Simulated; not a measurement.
# Al2GaSb3: properties of a relaxed candidate

Aim: for this structure of Al2GaSb3, get its elastic tensor, get the carriers' masses and see how the gap depends on the level of theory.

Program: an electronic-structure code. Level of theory: DFT PBE, scalar-relativistic, plane waves, PAW, unless a step names another level. These are calculated values, not measurements.

1 further run of the same task is left out (set aside as unsound or not needed). Runs told in other sessions of the task aren't counted.

### 1 The system as given

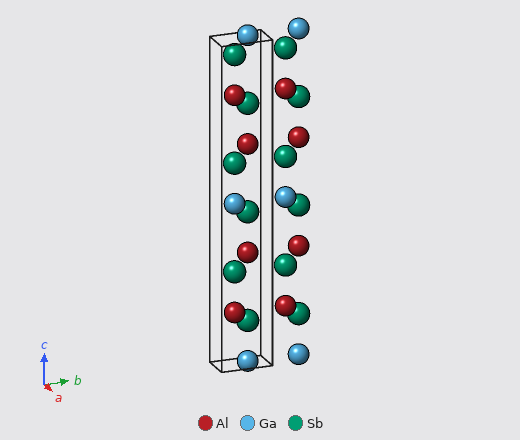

The starting structure, seen slightly off an axis (aluminium red, gallium blue, antimony teal). 1×2×1 cells are drawn. Atoms on the faces are drawn again on the opposite ones.

Coordinates:

```xyz
12
Lattice="4.3861 0.0000 0.0000 -2.1930 3.7984 0.0000 0.0000 0.0000 21.6733" Properties=species:S:1:pos:R:3 pbc="T T T"
Al    2.1930    1.2661    3.6096
Al    2.1930    1.2661   18.0629
Al    0.0000    2.5323    7.2263
Al    0.0000    2.5323   14.4462
Ga    2.1930    1.2661   10.8444
Ga    0.0000    2.5323    0.0078
Sb    2.1930    1.2661    6.3163
Sb    2.1930    1.2661   13.5420
Sb    2.1930    1.2661   20.7699
Sb    0.0000    2.5323    2.7054
Sb    0.0000    2.5323    9.9333
Sb    0.0000    2.5323   17.1529
```

It is the end of an earlier relaxation with the same method, from a generated guess; it is a trial structure. At a tolerance of 0.02 Å it has space group P6_3mc (No. 186); it has 30.09 Å³/atom, an uncorrected energy of -0.16 eV/atom over the elements and, on its mesh, gap 0.32 eV.

### 2 Strained cells: the elastic tensor

input.yaml reads:

```yaml
crystal:
  lattice:
    - [4.3858877778, 2.89e-08, 0.0]
    - [-2.1929439139, 3.7982902193, 0.0]
    - [0.0, 0.0, 21.6721875068]
  atoms:
    - { symbol: Al, position: [0.6666666667, 0.3333333333, 0.1665709259] }
    - { symbol: Al, position: [0.6666666667, 0.3333333333, 0.8334190041] }
    - { symbol: Al, position: [0.3333333333, 0.6666666667, 0.3334190041] }
    - { symbol: Al, position: [0.3333333333, 0.6666666667, 0.6665709259] }
    - { symbol: Ga, position: [0.6666666667, 0.3333333333, 0.5003434514] }
    - { symbol: Ga, position: [0.3333333333, 0.6666666667, 0.0003434514] }
    - { symbol: Sb, position: [0.6666666667, 0.3333333333, 0.2914301352] }
    - { symbol: Sb, position: [0.6666666667, 0.3333333333, 0.624844619] }
    - { symbol: Sb, position: [0.6666666667, 0.3333333333, 0.9582918644] }
    - { symbol: Sb, position: [0.3333333333, 0.6666666667, 0.124844619] }
    - { symbol: Sb, position: [0.3333333333, 0.6666666667, 0.4582918644] }
    - { symbol: Sb, position: [0.3333333333, 0.6666666667, 0.7914301352] }
basis:
  ecutwfc: 420
kpoints:
  mp_grid: { grid: [12, 12, 2] }
hamiltonian:
  xc: pbe
scf:
  occupations: { method: fixed }
output:
  forces: true
  stress: true
  eigenvalues: true
  polarization: {}
elastic:
  mode: relaxed_ion
  stencil: two_point
```

Run with:

```sh
$ dft run input.yaml --threads 4 --pin off --max-ram 8192MiB --backend cpu --events-out ev --progress --plain --runs-dir out
```

The log of the run:

```text
Warning: RAYON_NUM_THREADS=4 ignored (pool sized by the plan → 4); use --threads N
Engine: dft, x86_64-unknown-linux-gnu
Pseudopotentials: kind: paw
Pseudopotential: Al, paw, valence charge 3, recommended cutoff 420 eV (normal), Al.paw
Pseudopotential: Ga, paw, valence charge 13, recommended cutoff 420 eV (normal), Ga.paw
Pseudopotential: Sb, paw, valence charge 15, recommended cutoff 420 eV (normal), Sb.paw
Functional definition: PBE
  parameter kappa = 0.804
  parameter beta = 0.06672455060314922
  exchange = pbe_x(kappa = kappa, mu = beta*pi^2/3)
  correlation = pbe_c(beta = beta)
Crystal: 12 atoms, lattice volume = 361.034 Å³
Basis set: ecut = 420 eV, 7099 PW (Γ), exchange–correlation on 60×60×300 points (8 copies of the dense FFT grid, shifted against one another)
Bands: 77, of which v1, the nominal top of the filled ones, is band 64 counted from 1 (63 counted from 0)
Symmetry: 12 space group operations
Space group: P63mc (ITA 186), of the structure as read, at distance tolerance 7.1e-5 Å
k-points: 38 of 288
Non-local potential: Al, projectors of the file, l = 0: 2, l = 1: 2, l = 2: 1
Non-local potential: Ga, projectors of the file, l = 0: 2, l = 1: 2, l = 2: 3, l = 3: 1
Non-local potential: Sb, projectors of the file, l = 0: 2, l = 1: 2, l = 2: 2, l = 3: 2
PAW form: soft (Blöchl's): semilocal exchange-correlation on the pseudo side does not see the compensation charge
PAW one-centre angular grid: Al, 110 points (default); XC on 64 Gauss nodes
PAW one-centre angular grid: Ga, 590 points (default); XC on 64 Gauss nodes
PAW one-centre angular grid: Sb, 590 points (default); XC on 64 Gauss nodes
Initial density: superposition of atomic densities (neutral atoms: chi_scale 0, normalization atom), corrected by the library's trained network
Initial wavefunctions: pseudopotential atomic-orbital guess
Functional: x = pbe(κ = 0.804, μ = 0.2195149727645171), c = pbe(β = 0.06672455060314922)
SCF iter   1: F=—  HF=-48624.912619 eV  |F-HF|=—  |Δ(HF+E_count)|=         —  Δρ=1.33e-3  dr2=1.91e-2  ethr=1.77e-3  ⟨swp⟩=5.1  Hψ=9545  notcnv=0  defer=350
preconditioner: auto → Resta (q_TF=auto, 2.295 Å⁻¹)  ε∞=3.4  [insulator: Δε(μ)=0.324 eV  Ē_g=10.349 eV  n_scr=80 (ndim 8)  ℏωp=16.1 eV  f_vac=0.046  ε∞_Penn≈3.4]
SCF iter   2: F=—  HF=-48624.905385 eV  |F-HF|=—  |Δ(HF+E_count)|=   7.23e-3  Δρ=7.83e-4  dr2=4.36e-3  ethr=1.49e-5  ⟨swp⟩=2.8  Hψ=4970  notcnv=0  defer=416
SCF iter   3: F=—  HF=-48624.905480 eV  |F-HF|=—  |Δ(HF+E_count)|=   9.47e-5  Δρ=3.51e-4  dr2=7.17e-4  ethr=3.41e-6  ⟨swp⟩=2.0  Hψ=4038  notcnv=0  defer=417
SCF iter   4: F=—  HF=-48624.905575 eV  |F-HF|=—  |Δ(HF+E_count)|=   9.52e-5  Δρ=1.37e-4  dr2=1.13e-4  ethr=5.60e-7  ⟨swp⟩=2.0  Hψ=4034  notcnv=0  defer=416
SCF iter   5: F=—  HF=-48624.905596 eV  |F-HF|=—  |Δ(HF+E_count)|=   2.11e-5  Δρ=6.38e-5  dr2=1.96e-5  ethr=8.79e-8  ⟨swp⟩=2.0  Hψ=3961  notcnv=0  defer=292
SCF iter   6: F=—  HF=-48624.905475 eV  |F-HF|=—  |Δ(HF+E_count)|=   1.21e-4  Δρ=1.70e-5  dr2=1.40e-6  ethr=1.53e-8  ⟨swp⟩=2.0  Hψ=3961  notcnv=0  defer=265
SCF iter   7: F=—  HF=-48624.905566 eV  |F-HF|=—  |Δ(HF+E_count)|=   9.02e-5  Δρ=4.28e-6  dr2=1.04e-7  ethr=1.09e-9  ⟨swp⟩=2.0  Hψ=3586  notcnv=0  defer=259
SCF iter   8: F=—  HF=-48624.905566 eV  |F-HF|=—  |Δ(HF+E_count)|=   1.04e-7  Δρ=1.22e-6  dr2=9.40e-9  ethr=8.14e-11  ⟨swp⟩=2.1  Hψ=5101  notcnv=0  defer=259
SCF iter   9: F=—  HF=-48624.905566 eV  |F-HF|=—  |Δ(HF+E_count)|=   1.99e-8  Δρ=5.35e-7  dr2=1.95e-9  ethr=7.34e-12  ⟨swp⟩=2.0  Hψ=3961  notcnv=0  defer=259
SCF iter  10: F=—  HF=-48624.905566 eV  |F-HF|=—  |Δ(HF+E_count)|=   2.07e-9  Δρ=1.50e-7  dr2=1.42e-10  ethr=1.52e-12  ⟨swp⟩=2.0  Hψ=3961  notcnv=0  defer=259
SCF iter  11: F=—  HF=-48624.905566 eV  |F-HF|=—  |Δ(HF+E_count)|=  4.87e-10  Δρ=6.13e-8  dr2=3.08e-11  ethr=1.11e-13 (applied; sched 1.00e-12)  ⟨swp⟩=2.0  Hψ=4341  notcnv=0  defer=259
SCF iter  12: F=—  HF=-48624.905566 eV  |F-HF|=—  |Δ(HF+E_count)|=  3.64e-11  Δρ=1.42e-8  dr2=1.65e-12  ethr=2.40e-14 (applied; sched 1.00e-12)  ⟨swp⟩=2.0  Hψ=4341  notcnv=0  defer=259
SCF iter  13: F=—  HF=-48624.905566 eV  |F-HF|=—  |Δ(HF+E_count)|=    0.00e0  Δρ=4.84e-9  dr2=1.02e-13  ethr=1.29e-15 (applied; sched 1.00e-12)  ⟨swp⟩=2.0  Hψ=4341  notcnv=0  defer=259
SCF iter  14: F=-48624.905566 eV  HF=-48624.905566 eV  |F-HF|=0.00e0  |Δ(HF+E_count)|=    0.00e0  Δρ=3.23e-9  dr2=3.98e-14  ethr=1.00e-12  ⟨swp⟩=13.8  Hψ=15485  notcnv=0
SCF 1 converged in 14 iterations: F = -48624.905566 eV  dr2 = 3.98e-14
relax step   1: F+E_penalty+E_count = -48624.90556575 eV  Δ(F+E_penalty+E_count) = +0.000e0 eV  max|allowed force component| = 1.763e-4 eV/Å  Δτ_max = 0.0000 Å  (14 SCF iters, accepted)
Initial density: handed on by an earlier stage of this run
Initial wavefunctions: pseudopotential atomic-orbital guess (no wavefunctions were taken with the density)
iter 1 solved again at ethr=3.62e-7 eV; its pass at ethr=3.10e-3 eV (dr2=4.64e-4 eV) is discarded
SCF iter   1: F=—  HF=-48624.905641 eV  |F-HF|=—  |Δ(HF+E_count)|=         —  Δρ=1.44e-4  dr2=5.52e-5  ethr=3.62e-7  ⟨swp⟩=3.2  Hψ=16306  notcnv=0  defer=416
preconditioner: auto → Resta (q_TF=auto, 2.295 Å⁻¹)  ε∞=3.4  [insulator: Δε(μ)=0.324 eV  Ē_g=10.358 eV  n_scr=80 (ndim 8)  ℏωp=16.1 eV  f_vac=0.044  ε∞_Penn≈3.4]
SCF iter   2: F=—  HF=-48624.905486 eV  |F-HF|=—  |Δ(HF+E_count)|=   1.55e-4  Δρ=5.30e-5  dr2=4.94e-6  ethr=4.31e-8  ⟨swp⟩=2.0  Hψ=4951  notcnv=0  defer=379
SCF iter   3: F=—  HF=-48624.905566 eV  |F-HF|=—  |Δ(HF+E_count)|=   7.94e-5  Δρ=1.10e-5  dr2=1.90e-7  ethr=3.86e-9  ⟨swp⟩=2.0  Hψ=4951  notcnv=0  defer=298
SCF iter   4: F=—  HF=-48624.905566 eV  |F-HF|=—  |Δ(HF+E_count)|=   1.69e-7  Δρ=1.68e-6  dr2=8.13e-9  ethr=1.48e-10  ⟨swp⟩=2.0  Hψ=5103  notcnv=0  defer=298
SCF iter   5: F=—  HF=-48624.905566 eV  |F-HF|=—  |Δ(HF+E_count)|=   4.21e-8  Δρ=9.62e-7  dr2=3.09e-9  ethr=6.35e-12  ⟨swp⟩=2.0  Hψ=4951  notcnv=0  defer=298
SCF iter   6: F=—  HF=-48624.905566 eV  |F-HF|=—  |Δ(HF+E_count)|=  2.47e-10  Δρ=3.49e-7  dr2=3.72e-10  ethr=2.42e-12  ⟨swp⟩=2.0  Hψ=4723  notcnv=0  defer=298
SCF iter   7: F=—  HF=-48624.905566 eV  |F-HF|=—  |Δ(HF+E_count)|=  2.91e-10  Δρ=8.65e-8  dr2=5.71e-11  ethr=2.91e-13 (applied; sched 1.00e-12)  ⟨swp⟩=2.0  Hψ=3963  notcnv=0  defer=298
SCF iter   8: F=—  HF=-48624.905566 eV  |F-HF|=—  |Δ(HF+E_count)|=  4.37e-11  Δρ=3.73e-8  dr2=1.52e-11  ethr=4.46e-14 (applied; sched 1.00e-12)  ⟨swp⟩=2.0  Hψ=3481  notcnv=0  defer=298
SCF iter   9: F=—  HF=-48624.905566 eV  |F-HF|=—  |Δ(HF+E_count)|=    0.00e0  Δρ=1.03e-8  dr2=6.01e-13  ethr=1.19e-14 (applied; sched 1.00e-12)  ⟨swp⟩=2.0  Hψ=4951  notcnv=0  defer=298
SCF iter  10: F=-48624.905566 eV  HF=-48624.905566 eV  |F-HF|=1.46e-11  |Δ(HF+E_count)|=  7.28e-12  Δρ=3.62e-9  dr2=7.61e-14  ethr=1.00e-12  ⟨swp⟩=5.0  Hψ=9476  notcnv=0
SCF 2 converged in 10 iterations: F = -48624.905566 eV  dr2 = 7.61e-14
relax step   2: F+E_penalty+E_count = -48624.90556574 eV  Δ(F+E_penalty+E_count) = +6.439e-9 eV  max|allowed force component| = 2.151e-4 eV/Å  Δτ_max = 0.0000 Å  (10 SCF iters, rejected (line search))
Initial wavefunctions: those handed on with the density
iter 1 solved again at ethr=1.89e-11 eV; its pass at ethr=3.10e-3 eV (dr2=2.42e-8 eV) is discarded
SCF iter   1: F=—  HF=-48624.905705 eV  |F-HF|=—  |Δ(HF+E_count)|=         —  Δρ=2.08e-6  dr2=2.62e-8  ethr=1.89e-11  ⟨swp⟩=3.0  Hψ=10733  notcnv=0  defer=267
preconditioner: auto → Resta (q_TF=auto, 2.295 Å⁻¹)  ε∞=3.4  [insulator: Δε(μ)=0.324 eV  Ē_g=10.346 eV  n_scr=80 (ndim 8)  ℏωp=16.1 eV  f_vac=0.044  ε∞_Penn≈3.4]
SCF iter   2: F=—  HF=-48624.905566 eV  |F-HF|=—  |Δ(HF+E_count)|=   1.39e-4  Δρ=1.10e-6  dr2=6.72e-9  ethr=1.89e-11  ⟨swp⟩=3.0  Hψ=5552  notcnv=0  defer=267
SCF iter   3: F=—  HF=-48624.905566 eV  |F-HF|=—  |Δ(HF+E_count)|=  6.62e-10  Δρ=7.50e-7  dr2=2.25e-9  ethr=5.25e-12  ⟨swp⟩=2.0  Hψ=2942  notcnv=0  defer=267
SCF iter   4: F=—  HF=-48624.905566 eV  |F-HF|=—  |Δ(HF+E_count)|=  1.82e-10  Δρ=1.63e-7  dr2=1.01e-10  ethr=1.76e-12  ⟨swp⟩=2.0  Hψ=3523  notcnv=0  defer=267
SCF iter   5: F=—  HF=-48624.905566 eV  |F-HF|=—  |Δ(HF+E_count)|=  1.46e-11  Δρ=1.38e-7  dr2=1.00e-10  ethr=7.88e-14 (applied; sched 1.00e-12)  ⟨swp⟩=2.0  Hψ=3963  notcnv=0  defer=267
SCF iter   6: F=—  HF=-48624.905566 eV  |F-HF|=—  |Δ(HF+E_count)|=  7.28e-12  Δρ=8.69e-8  dr2=3.38e-11  ethr=7.84e-14 (applied; sched 1.00e-12)  ⟨swp⟩=2.0  Hψ=3815  notcnv=0  defer=267
SCF iter   7: F=—  HF=-48624.905566 eV  |F-HF|=—  |Δ(HF+E_count)|=  1.46e-11  Δρ=2.60e-8  dr2=2.69e-12  ethr=2.64e-14 (applied; sched 1.00e-12)  ⟨swp⟩=2.0  Hψ=3300  notcnv=0  defer=267
SCF iter   8: F=—  HF=-48624.905566 eV  |F-HF|=—  |Δ(HF+E_count)|=    0.00e0  Δρ=1.04e-8  dr2=5.06e-13  ethr=2.10e-15 (applied; sched 1.00e-12)  ⟨swp⟩=2.0  Hψ=3481  notcnv=0  defer=267
SCF iter   9: F=-48624.905566 eV  HF=-48624.905566 eV  |F-HF|=7.28e-12  |Δ(HF+E_count)|=  7.28e-12  Δρ=2.85e-9  dr2=4.49e-14  ethr=1.00e-12  ⟨swp⟩=3.2  Hψ=9925  notcnv=0
SCF 3 converged in 9 iterations: F = -48624.905566 eV  dr2 = 4.49e-14
relax step   3: F+E_penalty+E_count = -48624.90556575 eV  Δ(F+E_penalty+E_count) = -5.792e-9 eV  max|allowed force component| = 3.841e-6 eV/Å  Δτ_max = 0.0000 Å  (9 SCF iters, accepted)
[... from here on, the SCF cycles and remarks between the steps are left out ...]
relax step   1: F+E_penalty+E_count = -48624.90507429 eV  Δ(F+E_penalty+E_count) = +0.000e0 eV  max|allowed force component| = 1.293e-2 eV/Å  Δτ_max = 0.0000 Å  (13 SCF iters, accepted)
relax step   2: F+E_penalty+E_count = -48624.90507813 eV  Δ(F+E_penalty+E_count) = -3.845e-6 eV  max|allowed force component| = 1.287e-2 eV/Å  Δτ_max = 0.0035 Å  (11 SCF iters, accepted)
relax step   3: F+E_penalty+E_count = -48624.90516131 eV  Δ(F+E_penalty+E_count) = -8.318e-5 eV  max|allowed force component| = 4.021e-4 eV/Å  Δτ_max = 0.0015 Å  (10 SCF iters, accepted)
relax step   4: F+E_penalty+E_count = -48624.90516134 eV  Δ(F+E_penalty+E_count) = -2.907e-8 eV  max|allowed force component| = 1.424e-4 eV/Å  Δτ_max = 0.0001 Å  (9 SCF iters, accepted)
relax step   5: F+E_penalty+E_count = -48624.90516135 eV  Δ(F+E_penalty+E_count) = -6.505e-9 eV  max|allowed force component| = 8.416e-6 eV/Å  Δτ_max = 0.0000 Å  (9 SCF iters, accepted)
relax step   1: F+E_penalty+E_count = -48624.90507185 eV  Δ(F+E_penalty+E_count) = +0.000e0 eV  max|allowed force component| = 1.271e-2 eV/Å  Δτ_max = 0.0000 Å  (13 SCF iters, accepted)
relax step   2: F+E_penalty+E_count = -48624.90507211 eV  Δ(F+E_penalty+E_count) = -2.548e-7 eV  max|allowed force component| = 1.291e-2 eV/Å  Δτ_max = 0.0035 Å  (10 SCF iters, accepted)
relax step   3: F+E_penalty+E_count = -48624.90515666 eV  Δ(F+E_penalty+E_count) = -8.455e-5 eV  max|allowed force component| = 2.827e-4 eV/Å  Δτ_max = 0.0015 Å  (10 SCF iters, accepted)
relax step   4: F+E_penalty+E_count = -48624.90515668 eV  Δ(F+E_penalty+E_count) = -2.146e-8 eV  max|allowed force component| = 2.402e-4 eV/Å  Δτ_max = 0.0001 Å  (9 SCF iters, accepted)
relax step   5: F+E_penalty+E_count = -48624.90515670 eV  Δ(F+E_penalty+E_count) = -1.963e-8 eV  max|allowed force component| = 4.902e-6 eV/Å  Δτ_max = 0.0000 Å  (9 SCF iters, accepted)
relax step   1: F+E_penalty+E_count = -48624.90501068 eV  Δ(F+E_penalty+E_count) = +0.000e0 eV  max|allowed force component| = 1.488e-2 eV/Å  Δτ_max = 0.0000 Å  (13 SCF iters, accepted)
relax step   2: F+E_penalty+E_count = -48624.90500656 eV  Δ(F+E_penalty+E_count) = +4.118e-6 eV  max|allowed force component| = 1.595e-2 eV/Å  Δτ_max = 0.0021 Å  (11 SCF iters, rejected (line search))
relax step   3: F+E_penalty+E_count = -48624.90509471 eV  Δ(F+E_penalty+E_count) = -8.403e-5 eV  max|allowed force component| = 1.870e-4 eV/Å  Δτ_max = 0.0010 Å  (11 SCF iters, accepted)
relax step   4: F+E_penalty+E_count = -48624.90509471 eV  Δ(F+E_penalty+E_count) = -7.334e-9 eV  max|allowed force component| = 7.861e-5 eV/Å  Δτ_max = 0.0000 Å  (9 SCF iters, accepted)
relax step   5: F+E_penalty+E_count = -48624.90509472 eV  Δ(F+E_penalty+E_count) = -2.852e-9 eV  max|allowed force component| = 1.758e-6 eV/Å  Δτ_max = 0.0000 Å  (9 SCF iters, accepted)
relax step   1: F+E_penalty+E_count = -48624.90502159 eV  Δ(F+E_penalty+E_count) = +0.000e0 eV  max|allowed force component| = 1.434e-2 eV/Å  Δτ_max = 0.0000 Å  (13 SCF iters, accepted)
relax step   2: F+E_penalty+E_count = -48624.90501164 eV  Δ(F+E_penalty+E_count) = +9.955e-6 eV  max|allowed force component| = 1.601e-2 eV/Å  Δτ_max = 0.0021 Å  (11 SCF iters, rejected (line search))
relax step   3: F+E_penalty+E_count = -48624.90510128 eV  Δ(F+E_penalty+E_count) = -7.969e-5 eV  max|allowed force component| = 1.840e-4 eV/Å  Δτ_max = 0.0010 Å  (11 SCF iters, accepted)
relax step   4: F+E_penalty+E_count = -48624.90510129 eV  Δ(F+E_penalty+E_count) = -7.305e-9 eV  max|allowed force component| = 7.731e-5 eV/Å  Δτ_max = 0.0000 Å  (8 SCF iters, accepted)
relax step   5: F+E_penalty+E_count = -48624.90510129 eV  Δ(F+E_penalty+E_count) = -2.721e-9 eV  max|allowed force component| = 2.939e-6 eV/Å  Δτ_max = 0.0000 Å  (8 SCF iters, accepted)
relax step   1: F+E_penalty+E_count = -48624.90542957 eV  Δ(F+E_penalty+E_count) = +0.000e0 eV  max|allowed force component| = 9.077e-3 eV/Å  Δτ_max = 0.0000 Å  (13 SCF iters, accepted)
relax step   2: F+E_penalty+E_count = -48624.90542932 eV  Δ(F+E_penalty+E_count) = +2.455e-7 eV  max|allowed force component| = 9.330e-3 eV/Å  Δτ_max = 0.0015 Å  (12 SCF iters, rejected (line search))
relax step   3: F+E_penalty+E_count = -48624.90545924 eV  Δ(F+E_penalty+E_count) = -2.967e-5 eV  max|allowed force component| = 1.967e-4 eV/Å  Δτ_max = 0.0007 Å  (10 SCF iters, accepted)
SCF iter   1: F=—  HF=-48624.905599 eV  |F-HF|=—  |Δ(HF+E_count)|=         —  Δρ=3.85e-6  dr2=3.94e-8  ethr=1.75e-10  ⟨swp⟩=5.6  Hψ=36868  notcnv=0  defer=1031
SCF iter   2: F=—  HF=-48624.905459 eV  |F-HF|=—  |Δ(HF+E_count)|=   1.39e-4  Δρ=2.13e-6  dr2=1.47e-8  ethr=3.08e-11  ⟨swp⟩=3.0  Hψ=23716  notcnv=0  defer=1031
SCF iter   3: F=—  HF=-48624.905459 eV  |F-HF|=—  |Δ(HF+E_count)|=  7.06e-10  Δρ=1.11e-6  dr2=3.28e-9  ethr=1.15e-11  ⟨swp⟩=2.0  Hψ=11753  notcnv=0  defer=1031
SCF iter   4: F=—  HF=-48624.905459 eV  |F-HF|=—  |Δ(HF+E_count)|=  1.16e-10  Δρ=1.73e-7  dr2=1.59e-10  ethr=2.56e-12  ⟨swp⟩=2.0  Hψ=12972  notcnv=0  defer=1031
SCF iter   5: F=—  HF=-48624.905459 eV  |F-HF|=—  |Δ(HF+E_count)|=  1.46e-11  Δρ=9.66e-8  dr2=4.85e-11  ethr=1.24e-13 (applied; sched 1.00e-12)  ⟨swp⟩=2.0  Hψ=18418  notcnv=0  defer=1031
SCF iter   6: F=—  HF=-48624.905459 eV  |F-HF|=—  |Δ(HF+E_count)|=    0.00e0  Δρ=5.54e-8  dr2=1.26e-11  ethr=3.79e-14 (applied; sched 1.00e-12)  ⟨swp⟩=2.0  Hψ=15357  notcnv=0  defer=1031
SCF iter   7: F=—  HF=-48624.905459 eV  |F-HF|=—  |Δ(HF+E_count)|=    0.00e0  Δρ=2.34e-8  dr2=2.02e-12  ethr=9.83e-15 (applied; sched 1.00e-12)  ⟨swp⟩=2.0  Hψ=15450  notcnv=0  defer=1031
SCF iter   8: F=—  HF=-48624.905459 eV  |F-HF|=—  |Δ(HF+E_count)|=  7.28e-12  Δρ=6.67e-9  dr2=2.58e-13  ethr=1.58e-15 (applied; sched 1.00e-12)  ⟨swp⟩=2.0  Hψ=12950  notcnv=0  defer=1031
SCF iter   9: F=-48624.905459 eV  HF=-48624.905459 eV  |F-HF|=1.46e-11  |Δ(HF+E_count)|=  7.28e-12  Δρ=2.69e-9  dr2=9.27e-14  ethr=1.00e-12  ⟨swp⟩=4.4  Hψ=34609  notcnv=0
SCF 32 converged in 9 iterations: F = -48624.905459 eV  dr2 = 9.27e-14
relax step   4: F+E_penalty+E_count = -48624.90545926 eV  Δ(F+E_penalty+E_count) = -1.958e-8 eV  max|allowed force component| = 1.683e-5 eV/Å  Δτ_max = 0.0001 Å  (9 SCF iters, accepted)
iter 1 solved again at ethr=8.17e-12 eV; its pass at ethr=3.10e-3 eV (dr2=1.05e-8 eV) is discarded
SCF iter   1: F=—  HF=-48624.905599 eV  |F-HF|=—  |Δ(HF+E_count)|=         —  Δρ=1.88e-6  dr2=1.52e-8  ethr=8.17e-12  ⟨swp⟩=2.0  Hψ=33463  notcnv=0  defer=982
SCF iter   2: F=—  HF=-48624.905459 eV  |F-HF|=—  |Δ(HF+E_count)|=   1.39e-4  Δρ=8.92e-7  dr2=5.85e-9  ethr=8.17e-12  ⟨swp⟩=3.2  Hψ=22565  notcnv=0  defer=982
SCF iter   3: F=—  HF=-48624.905459 eV  |F-HF|=—  |Δ(HF+E_count)|=  5.53e-10  Δρ=5.99e-7  dr2=1.86e-9  ethr=4.57e-12  ⟨swp⟩=2.0  Hψ=11286  notcnv=0  defer=982
SCF iter   4: F=—  HF=-48624.905459 eV  |F-HF|=—  |Δ(HF+E_count)|=  9.46e-11  Δρ=4.02e-7  dr2=7.10e-10  ethr=1.45e-12  ⟨swp⟩=1.6  Hψ=10685  notcnv=0  defer=982
SCF iter   5: F=—  HF=-48624.905459 eV  |F-HF|=—  |Δ(HF+E_count)|=  7.28e-12  Δρ=2.96e-7  dr2=3.76e-10  ethr=5.54e-13 (applied; sched 1.00e-12)  ⟨swp⟩=1.0  Hψ=10426  notcnv=0  defer=982
SCF iter   6: F=—  HF=-48624.905459 eV  |F-HF|=—  |Δ(HF+E_count)|=  7.28e-12  Δρ=2.32e-7  dr2=2.29e-10  ethr=2.93e-13 (applied; sched 1.00e-12)  ⟨swp⟩=1.0  Hψ=10426  notcnv=0  defer=982
SCF iter   7: F=—  HF=-48624.905459 eV  |F-HF|=—  |Δ(HF+E_count)|=  7.28e-12  Δρ=1.86e-7  dr2=1.48e-10  ethr=1.79e-13 (applied; sched 1.00e-12)  ⟨swp⟩=1.0  Hψ=10426  notcnv=0  defer=982
SCF iter   8: F=—  HF=-48624.905459 eV  |F-HF|=—  |Δ(HF+E_count)|=  1.46e-11  Δρ=1.13e-7  dr2=5.56e-11  ethr=1.15e-13 (applied; sched 1.00e-12)  ⟨swp⟩=1.2  Hψ=10456  notcnv=0  defer=982
SCF iter   9: F=—  HF=-48624.905459 eV  |F-HF|=—  |Δ(HF+E_count)|=    0.00e0  Δρ=5.27e-8  dr2=1.19e-11  ethr=4.34e-14 (applied; sched 1.00e-12)  ⟨swp⟩=2.0  Hψ=12329  notcnv=0  defer=982
SCF iter  10: F=-48624.905459 eV  HF=-48624.905459 eV  |F-HF|=7.28e-12  |Δ(HF+E_count)|=    0.00e0  Δρ=1.13e-9  dr2=8.06e-15  ethr=1.00e-12  ⟨swp⟩=4.1  Hψ=47318  notcnv=0
SCF 33 converged in 10 iterations: F = -48624.905459 eV  dr2 = 8.06e-15
NSCF: frozen V_eff on 149 k-points
```

Wall time 19 min (4 threads of AMD EPYC 9R45 (Zen 5), shared host).

It was stopped at the time limit.

[end of part 1 of 3]
